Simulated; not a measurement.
# Changed inputs in constrained RPA: Tl2PdF6 (started from the K2PtCl6 type) (Fm-3m)

Aim: hold the target of a cRPA run on Tl2PdF6 (started from the K2PtCl6 type) (Fm-3m) and move one thing at a time.

Main program and level: unnamed code; constrained RPA on LDA, plane waves, PAW.

The structure was built from a prototype and need not be the compound's stable phase.

### 1. The starting structure

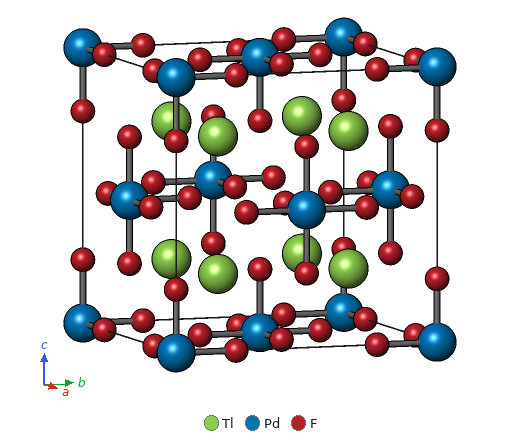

Start, viewed slightly off an axis; thallium green, palladium blue, fluorine red. This picture shows the conventional cell, with its axes. Some periodic images of atoms are drawn too.

Coordinates:

```cif
data_structure
_symmetry_space_group_name_H-M 'P 1'
_symmetry_Int_Tables_number 1
_cell_length_a 5.8390
_cell_length_b 5.8390
_cell_length_c 5.8390
_cell_angle_alpha 60.000
_cell_angle_beta 60.000
_cell_angle_gamma 60.000
_cell_volume 140.76
loop_
_atom_site_label
_atom_site_type_symbol
_atom_site_fract_x
_atom_site_fract_y
_atom_site_fract_z
_atom_site_occupancy
Tl1 Tl 0.25000 0.25000 0.25000 1
Tl2 Tl 0.75000 0.75000 0.75000 1
Pd3 Pd 0.00000 0.00000 0.00000 1
F4 F 0.23002 0.23002 0.76998 1
F5 F 0.76998 0.76998 0.23002 1
F6 F 0.23002 0.76998 0.23002 1
F7 F 0.76998 0.23002 0.76998 1
F8 F 0.76998 0.23002 0.23002 1
F9 F 0.23002 0.76998 0.76998 1
```

The structure was relaxed with LDA. The structure type comes from a generator and need not be one that this composition takes. The structure was generated from a model, not taken from a measurement. The runs that relaxed it are not among those shown. The program's search for lower electronic states was switched off, so nothing shows that the state found is the lowest. Spin-orbit coupling is left out unless a step names it. The default PAW set here is soft_2. Its files were made with PBE.

### 2. Base: Pd eg, bands c1 to c2, 4×4×4 mesh, medium accuracy

Constrained RPA screens the interaction with every transition except those inside the target bands, which a later many-body model would treat itself.

The input, input.yaml:

```yaml
crystal:
  lattice:
    - [4.12877816, 0.0, 4.12877816]
    - [4.12877816, 4.12877816, 0.0]
    - [0.0, 4.12877816, 4.12877816]
  atoms:
    - { symbol: Tl, position: [0.25, 0.25, 0.25] }
    - { symbol: Tl, position: [0.75, 0.75, 0.75] }
    - { symbol: Pd, position: [0.0, 0.0, 0.0] }
    - { symbol: F, position: [0.2300176981, 0.2300176981, 0.7699823019] }
    - { symbol: F, position: [0.7699823019, 0.7699823019, 0.2300176981] }
    - { symbol: F, position: [0.2300176981, 0.7699823019, 0.2300176981] }
    - { symbol: F, position: [0.7699823019, 0.2300176981, 0.7699823019] }
    - { symbol: F, position: [0.7699823019, 0.2300176981, 0.2300176981] }
    - { symbol: F, position: [0.2300176981, 0.7699823019, 0.7699823019] }
kpoints:
  mp_grid: { grid: [8, 8, 8] }
hamiltonian:
  xc: lda
scf:
  occupations: { method: gaussian, width: 0.08 }
  n_extra_bands: 19
  max_iter: 150
  lower_state_search: "off"
output:
  crpa:
    kmesh: [4, 4, 4]
    target_bands: [c1, c2]
    projections: [{ species: Pd, l: d, shell: 4, orbitals: [dz2, dx2-y2] }]
  local_orbitals:
    kmesh: [8, 8, 8]
    orbitals: [{ species: Pd, l: d, shell: 4, orbitals: [dz2, dx2-y2] }]
    window: { bands: [c1, c2] }
    seedname: lo
```

On the command line:

```sh
$ dft run input.yaml --threads 4 --pin off --max-ram 14745MiB --backend cpu --events-out ev --progress --plain --runs-dir out
```

Numbers of over 12 decimals in the logs are rounded to 6 here.

The program printed:

```text
scf.n_extra_bands = 19 over 43 filled bands (N_el = 86.0): the run solves 62 bands
Engine: dft, aarch64-unknown-linux-gnu
Pseudopotentials: kind: paw
Pseudopotential: Tl, paw, valence charge 13, recommended cutoff 420 eV (normal), Tl.paw
Pseudopotential: Pd, paw, valence charge 18, recommended cutoff 420 eV (normal), Pd.paw
Pseudopotential: F, paw, valence charge 7, recommended cutoff 420 eV (normal), F.paw
Functional definition: SPW92
  exchange = slater_x
  correlation = pw_c
Crystal: 9 atoms, lattice volume = 140.765 Å³
Basis set: ecut = 420 eV, 2733 PW (Γ)
Bands: 62, of which v1, the nominal top of the filled ones, is band 43 counted from 1 (42 counted from 0)
Symmetry: 48 space group operations
Space group: Fm-3m (ITA 225), of the structure as read, at distance tolerance 5.2e-5 Å
k-points: 29 of 512
Non-local potential: Tl, projectors of the file, l = 0: 2, l = 1: 2, l = 2: 2, l = 3: 1
Non-local potential: Pd, projectors of the file, l = 0: 2, l = 1: 2, l = 2: 2, l = 3: 1
Non-local potential: F, projectors of the file, l = 0: 2, l = 1: 2, l = 2: 1
PAW form: soft (Blöchl's): semilocal exchange-correlation on the pseudo side does not see the compensation charge
PAW frozen core: Tl, regenerated for the run's functional, and the local potential with it (the file was generated under x = pbe(κ = 0.804, μ = 0.219515), c = pbe(β = 0.066725))
PAW frozen core: Pd, regenerated for the run's functional, and the local potential with it (the file was generated under x = pbe(κ = 0.804, μ = 0.219515), c = pbe(β = 0.066725))
PAW frozen core: F, regenerated for the run's functional, and the local potential with it (the file was generated under x = pbe(κ = 0.804, μ = 0.219515), c = pbe(β = 0.066725))
PAW one-centre angular grid: Tl, 590 points (default); XC on 64 Gauss nodes
PAW one-centre angular grid: Pd, 590 points (default); XC on 64 Gauss nodes
PAW one-centre angular grid: F, 110 points (default); XC on 64 Gauss nodes
Initial density: superposition of atomic densities (neutral atoms: chi_scale 0, normalization atom), corrected by the library's trained network
Initial wavefunctions: pseudopotential atomic-orbital guess
Functional: x = slater, c = lda
SCF iter   1: F=—  HF=-33897.675125 eV  |F-HF|=—  |Δ(HF+E_count)|=         —  Δρ=1.79e-2  dr2=3.45e-1  ethr=1.77e-3  ⟨swp⟩=5.7  Hψ=7089  notcnv=0  defer=180
preconditioner: auto → Resta (q_TF=auto, 2.513 Å⁻¹)  ε∞=3.4  [insulator: Δε(μ)=1.461 eV  Ē_g=17.743 eV  σ=0.080 eV  W_gap=1.00  n_scr=26 (ndim 8)  ℏωp=27.6 eV  f_vac=0.086  D(μ)=0.00/eV (n_scr^D=0)  ε∞_Penn≈3.4]
SCF iter   2: F=—  HF=-33897.569801 eV  |F-HF|=—  |Δ(HF+E_count)|=   1.05e-1  Δρ=4.98e-3  dr2=2.52e-2  ethr=4.01e-4  ⟨swp⟩=2.1  Hψ=2922  notcnv=0  defer=322
[...]
SCF iter   7: F=—  HF=-33897.561500 eV  |F-HF|=—  |Δ(HF+E_count)|=   7.36e-7  Δρ=1.27e-5  dr2=3.12e-7  ethr=8.27e-9  ⟨swp⟩=2.8  Hψ=2764  notcnv=0  defer=322
SCF iter   8: F=-33897.561501 eV  HF=-33897.561501 eV  |F-HF|=4.13e-9  |Δ(HF+E_count)|=   2.77e-7  Δρ=2.71e-6  dr2=8.21e-9  ethr=1.16e-10  ⟨swp⟩=10.3  Hψ=7494  notcnv=0
SCF 1 converged in 8 iterations: F = -33897.561501 eV  dr2 = 8.21e-9
[...]
NSCF: frozen V_eff on 32 k-points
NSCF: frozen V_eff on 8 k-points
[...]
cRPA screening: q 1/64
cRPA screening: q 2/64
cRPA screening: q 10/64 (q-point 3)
cRPA screening: q 14/64 (q-point 6)
cRPA screening: q 20/64 (q-point 7)
cRPA screening: q 44/64 (q-point 8)
cRPA screening: q 56/64 (q-point 11)
cRPA screening: q 59/64 (q-point 28)
SCF converged after 8 iterations
Free energy (F): -33897.561501 eV
Harris-Foulkes:  -33897.561501 eV  (|F-HF|=4.13e-9)
Internal energy: -33897.561501 eV  (E = F + TS)
E sigma→0 (E₀):  -33897.561501 eV
Fermi energy:    5.654618 eV
--- Per-component energies (eV) ---
  E_band       = -645.420351
  E_kinetic    = 2394.310061
  E_local      = -9086.144582  (includes V_loc(G=0)·N_el)
  E_nonlocal   = 1319.921160
  E_hartree    = 3545.422184
  E_xc         = -1090.412998
  E_vxc        = -1098.578618  (∫ρ·V_xc dr)
  E_paw        = -24472.431311  (= ΣΔE_a)
  E_vpaw       = -1265.781831  (= ΣTr[D̂ρ^β])
  E_aug_tail   = 0.012402  (compensation charges beyond the density's cutoff)
  E_ewald      = -6509.315539
  E_core_change = 1.077122  (= ΣΔE_core)
  E_smearing   = -0.000000  (= −TS)
  E_closure    = 0.000000  (closes the sum)
  Σ components = -33897.561501   (vs F -33897.561501, Δ=0.00e0)
--- Band table (eV; the first three rows and the last of 29) ---
  k-point 0: bands = [... 39 lower, 3.1578, 3.6092, 3.6092, 3.6092, 6.8611, 6.8611, 11.6470, 11.6470, ... 15 higher]
  k-point 1: bands = [... 39 lower, 3.0757, 3.6564, 3.6564, 3.8625, 6.8399, 6.8399, 11.4407, 11.6200, ... 15 higher]
  k-point 2: bands = [... 39 lower, 3.4458, 3.7600, 3.7600, 4.2862, 6.7890, 6.7890, 10.9953, 11.5795, ... 15 higher]
  k-point 28: bands = [... 39 lower, 3.5021, 4.0997, 4.8294, 4.8294, 6.4731, 6.7580, 9.5865, 9.9574, ... 15 higher]
--- cRPA (band scheme, projected local orbitals): target bands 44..45 (1-based), 2 Wannier function(s), 4×4×4 mesh, 90 bands' worth read of 95 solved, ecut_chi 136.0 eV, v(q+G=0) probe_charge, pair densities all_electron ---
  bands read: the sum over 90 bands ends inside a degenerate multiplet in 1 slot, whose members it reads at an even weight; the widest, k=0: bands 89 to 91 (counted from 1) at 2/3 each
  χ-basis size per q: N_G = 492..531
  window electrons = 0.0000, filled by tetrahedron_uncorrected; constrained ε̄⁻¹(q = 0, 0) head = 0.306646; min gauge Gram eig = 0.4681
  Kanamori averages over each shell's own Wannier functions (sites counted from 0, functions from 1):
    Site 2, 4D, 2 of 5 d orbitals (Wannier functions 1, 2; wannier90's mr 1, 4):
      screened: U = 4.1721 eV, U' = 3.3959 eV, J = 0.3881 eV
      screened, to within: U = 1.8e-2 eV, U' = 1.8e-2 eV, J = 1.8e-3 eV
      bare: V = 12.2658 eV, V' = 10.7806 eV, J = 0.7426 eV
  Hermiticity witness max|P − P†| over intra, direct and exchange elements: 3.55e-15 eV (screened), 1.78e-15 eV (bare)
  Reality witness max|Im| over intra, direct and exchange elements: 3.20e-20 eV (screened), 1.07e-19 eV (bare)
```

It took 71 s on 4 threads of Arm Neoverse V2, shared host; peak memory 1.2 GiB.

The column dr2 measures how far the density is from self-consistency, as an energy; F and HF (Harris–Foulkes) agree once it is small.

Numbers from this step:

```yaml
u: 4.172 eV
u_prime_inter_orbital: 3.396 eV
j: 0.3881 eV
bare_v: 12.27 eV
bare_j: 0.7426 eV
stated_bound_on_u: 0.01717 eV
u_over_bare_v: 0.3401
electrons_in_the_window: 0
head_of_the_constrained_inverse_dielectric_matrix: 0.3066
least_eigenvalue_of_the_projection_s_overlap: 0.4681
target_functions: 2
bands_in_the_sums: 90
r_m_s_miss_of_the_model_bands: 6.24e-5 eV
width_of_the_target_bands: 0.5535 eV
weight_of_the_projected_orbitals_in_the_window: 0.4775
```

On the Pd eg shell, screening brings the on-site interaction from 12.3 eV down to U = 4.17 eV.

### 3. Changed: 2×2×2 mesh

Changes to input.yaml since step 2:

```diff
@@ -26,9 +26,4 @@
   crpa:
-    kmesh: [4, 4, 4]
+    kmesh: [2, 2, 2]
     target_bands: [c1, c2]
     projections: [{ species: Pd, l: d, shell: 4, orbitals: [dz2, dx2-y2] }]
-  local_orbitals:
-    kmesh: [8, 8, 8]
-    orbitals: [{ species: Pd, l: d, shell: 4, orbitals: [dz2, dx2-y2] }]
-    window: { bands: [c1, c2] }
-    seedname: lo
```

The program printed:

```text
[...]
Crystal: 9 atoms, lattice volume = 140.765 Å³
Basis set: ecut = 420 eV, 2733 PW (Γ)
Bands: 62, of which v1, the nominal top of the filled ones, is band 43 counted from 1 (42 counted from 0)
Symmetry: 48 space group operations
[...]
k-points: 29 of 512
[...]
SCF iter   1: F=—  HF=-33897.675125 eV  |F-HF|=—  |Δ(HF+E_count)|=         —  Δρ=1.79e-2  dr2=3.45e-1  ethr=1.77e-3  ⟨swp⟩=5.7  Hψ=7089  notcnv=0  defer=180
[...]
SCF iter   8: F=-33897.561501 eV  HF=-33897.561501 eV  |F-HF|=4.13e-9  |Δ(HF+E_count)|=   2.77e-7  Δρ=2.71e-6  dr2=8.21e-9  ethr=1.16e-10  ⟨swp⟩=10.3  Hψ=7494  notcnv=0
SCF 1 converged in 8 iterations: F = -33897.561501 eV  dr2 = 8.21e-9
[...]
NSCF: frozen V_eff on 3 k-points
[...]
cRPA screening: q 1/8
cRPA screening: q 2/8
cRPA screening: q 6/8 (q-point 4)
SCF converged after 8 iterations
Free energy (F): -33897.561501 eV
[...]
Internal energy: -33897.561501 eV  (E = F + TS)
E sigma→0 (E₀):  -33897.561501 eV
Fermi energy:    5.654618 eV
[...]
--- Band table (eV; the first three rows and the last of 29) ---
  k-point 0: bands = [... 39 lower, 3.1578, 3.6092, 3.6092, 3.6092, 6.8611, 6.8611, 11.6470, 11.6470, ... 15 higher]
  k-point 1: bands = [... 39 lower, 3.0757, 3.6564, 3.6564, 3.8625, 6.8399, 6.8399, 11.4407, 11.6200, ... 15 higher]
  k-point 2: bands = [... 39 lower, 3.4458, 3.7600, 3.7600, 4.2862, 6.7890, 6.7890, 10.9953, 11.5795, ... 15 higher]
  k-point 28: bands = [... 39 lower, 3.5021, 4.0997, 4.8294, 4.8294, 6.4731, 6.7580, 9.5865, 9.9574, ... 15 higher]
[...]
χ-basis size per q: N_G = 492..531
[...]
Site 2, 4D, 2 of 5 d orbitals (Wannier functions 1, 2; wannier90's mr 1, 4):
      screened: U = 4.1099 eV, U' = 3.3331 eV, J = 0.3884 eV
      screened, to within: U = 1.8e-2 eV, U' = 1.8e-2 eV, J = 1.7e-3 eV
      bare: V = 12.3680 eV, V' = 10.8885 eV, J = 0.7397 eV
[...]
```

The job ended after 13 s (4 threads; peak memory 0.9 GiB).

Numbers from this step:

```
U                                                 : 4.110 eV
U prime (inter-orbital)                           : 3.333 eV
J                                                 : 0.3884 eV
bare V                                            : 12.37 eV
bare J                                            : 0.7397 eV
stated bound on U                                 : 0.01738 eV
U over bare V                                     : 0.3323
electrons in the window                           : 0
head of the constrained inverse dielectric matrix : 0.2795
least eigenvalue of the projection's overlap      : 0.4681
target functions                                  : 2
bands in the sums                                 : 90
width of the target bands                         : 0.5535 eV
weight of the projected orbitals in the window    : 0.4775
```

On the Pd eg shell, screening brings the on-site interaction from 12.4 eV down to U = 4.11 eV.

### 4. Changed: accuracy low

Changes to input.yaml since step 3:

```diff
@@ -26,4 +26,5 @@
   crpa:
-    kmesh: [2, 2, 2]
+    kmesh: [4, 4, 4]
     target_bands: [c1, c2]
     projections: [{ species: Pd, l: d, shell: 4, orbitals: [dz2, dx2-y2] }]
+    accuracy: low
```

The program printed:

```text
[...]
Crystal: 9 atoms, lattice volume = 140.765 Å³
Basis set: ecut = 420 eV, 2733 PW (Γ)
Bands: 62, of which v1, the nominal top of the filled ones, is band 43 counted from 1 (42 counted from 0)
Symmetry: 48 space group operations
[...]
k-points: 29 of 512
[...]
k-point 28: bands = [... 39 lower, 3.5021, 4.0997, 4.8294, 4.8294, 6.4731, 6.7580, 9.5865, 9.9574, ... 15 higher]
[...]
χ-basis size per q: N_G = 492..531
[...]
Site 2, 4D, 2 of 5 d orbitals (Wannier functions 1, 2; wannier90's mr 1, 4):
      screened: U = 4.1332 eV, U' = 3.3656 eV, J = 0.3838 eV
      screened, to within: U = 1.8e-1 eV, U' = 1.8e-1 eV, J = 1.7e-2 eV
      bare: V = 12.2658 eV, V' = 10.7806 eV, J = 0.7426 eV
[...]
[key lines of the parts left out:]
SCF converged after 8 iterations
Free energy (F): -33897.561501 eV
Fermi energy:    5.654618 eV
```

The job ended after 43 s (4 threads; peak memory 1 GiB; 2.7 min of CPU time).

Numbers from this step:

```yaml
u: 4.133 eV
u_prime_inter_orbital: 3.366 eV
j: 0.3838 eV
bare_v: 12.27 eV
bare_j: 0.7426 eV
stated_bound_on_u: 0.1739 eV
u_over_bare_v: 0.3370
electrons_in_the_window: 0
head_of_the_constrained_inverse_dielectric_matrix: 0.3067
least_eigenvalue_of_the_projection_s_overlap: 0.4681
target_functions: 2
bands_in_the_sums: 90
width_of_the_target_bands: 0.5535 eV
weight_of_the_projected_orbitals_in_the_window: 0.4775
```

On the Pd eg shell, screening brings the on-site interaction from 12.3 eV down to U = 4.13 eV.

### 5. Changed: sums over states

Changes to input.yaml since step 4:

```diff
@@ -29,2 +29,4 @@
     projections: [{ species: Pd, l: d, shell: 4, orbitals: [dz2, dx2-y2] }]
-    accuracy: low
+    accuracy: sum_over_states
+    n_empty_bands: 43
+    ecut_chi: 136
```

The program printed:

```text
[...]
Crystal: 9 atoms, lattice volume = 140.765 Å³
Basis set: ecut = 420 eV, 2733 PW (Γ)
Bands: 62, of which v1, the nominal top of the filled ones, is band 43 counted from 1 (42 counted from 0)
Symmetry: 48 space group operations
[...]
k-points: 29 of 512
[...]
χ-basis size per q: N_G = 492..531
[...]
U and J over all bands: no bound (output.crpa.accuracy: sum_over_states); those below are of the sums over the bands read on the sphere of ecut_chi, with what the atoms add
[...]
Site 2, 4D, 2 of 5 d orbitals (Wannier functions 1, 2; wannier90's mr 1, 4):
      screened: U = 4.4286 eV, U' = 3.5311 eV, J = 0.4487 eV
      bare: V = 12.2658 eV, V' = 10.7806 eV, J = 0.7426 eV
[...]
[key lines of the parts left out:]
SCF converged after 8 iterations
Free energy (F): -33897.561501 eV
Fermi energy:    5.654618 eV
```

It took 20 s on 4 threads; peak memory 0.79 GiB.

This variant gives U = 4.43 eV against 4.17 eV. It is a finite sum over empty states with no bound on its error and stays out of the table below.

### 6. Changed: a wide Fermi-Dirac smearing

Changes to input.yaml since step 5:

```diff
@@ -20,3 +20,3 @@
 scf:
-  occupations: { method: gaussian, width: 0.08 }
+  occupations: { method: fermi_dirac, width: 1.0 }
   n_extra_bands: 19
@@ -29,4 +29 @@
     projections: [{ species: Pd, l: d, shell: 4, orbitals: [dz2, dx2-y2] }]
-    accuracy: sum_over_states
-    n_empty_bands: 43
-    ecut_chi: 136
```

The program printed:

```text
scf.n_extra_bands = 19 over 43 filled bands (N_el = 86.0): the run solves 62 bands
Engine: dft, aarch64-unknown-linux-gnu
Pseudopotentials: kind: paw
Pseudopotential: Tl, paw, valence charge 13, recommended cutoff 420 eV (normal), Tl.paw
Pseudopotential: Pd, paw, valence charge 18, recommended cutoff 420 eV (normal), Pd.paw
Pseudopotential: F, paw, valence charge 7, recommended cutoff 420 eV (normal), F.paw
[...]
k-point 2: bands = [... 39 lower, 3.3899, 4.2174, 4.2174, 4.5106, 7.4367, 7.4367, 10.8820, 11.4603, ... 15 higher]
  k-point 28: bands = [... 39 lower, 3.7330, 4.5231, 4.9195, 4.9195, 7.0999, 7.4013, 9.4979, 9.8764, ... 15 higher]
Error: cRPA refused: cRPA: band v17 at k-index 0 must be full below output.crpa.target_bands = [c1, c2] or empty above, but its occupation deviates by 2.94e-3 of a full band (tolerance 1e-3). Include the band in the window or, for the tail of a fermi_dirac temperature, lower scf.occupations.width or leave the width out
[key lines of the parts left out:]
SCF converged after 7 iterations
Free energy (F): -33900.690680 eV
Fermi energy:    6.447343 eV
```

It took 6.3 s on 4 threads; peak memory 0.75 GiB.

The self-consistent loop converged; the step after it was not made. The program's words: cRPA refused: cRPA: band v17 at k-index 0 must be full below output.crpa.target_bands = [c1, c2] or empty above, but its occupation deviates by 2.94e-3 of a full band (tolerance 1e-3). Include the band in the window or, for the tail of a fermi_dirac temperature, lower scf.occupations.width or leave the width out

The fault put into this input: a wide Fermi-Dirac smearing.

[end of part 1 of 2]

[Paths, hosts, dates, memory and timing lines, banners, echoed tables and standing remarks are left out of the program output.]

[Logs are printed without paths, hosts, clocks, repeated set-up lines and the standing remarks that a program may print on its own settings, such as how far it seeks lower states.]

[Runs of the session that timed out or met a known fault of the program may be left out.]

[Hosts, paths, dates, database ids (printed as entryN), source tags and the programs' standing remarks are cut or masked in the printed files.]
